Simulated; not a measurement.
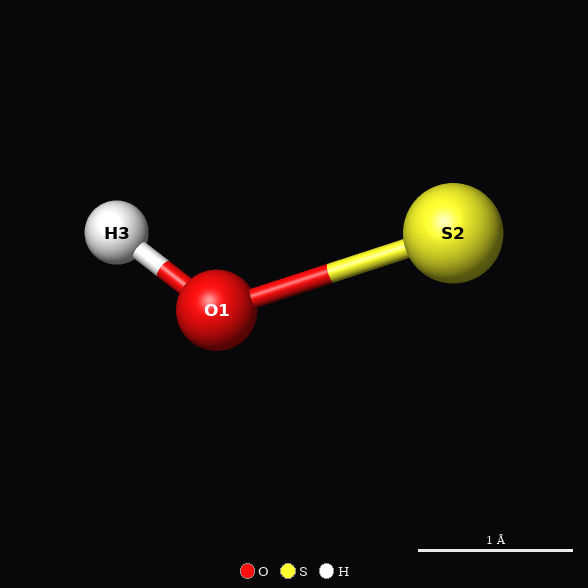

Simulated data, not a measurement (program: the program).

The atoms are numbered. State: charge +1, singlet. Geometry: atoms displaced at random (about 0.07 Å) from a stationary point of GFN2-xTB.

List the bonds and their lengths.

```
 bond  length (Å)   order
O1–S2       1.664  double
O1–H3       0.878  single
```

Run time: the CCSD(T)/def2-TZVPP run behind this (3 atoms in its input) took 3.8 s on 4 threads (processor not recorded). The program was a development build.
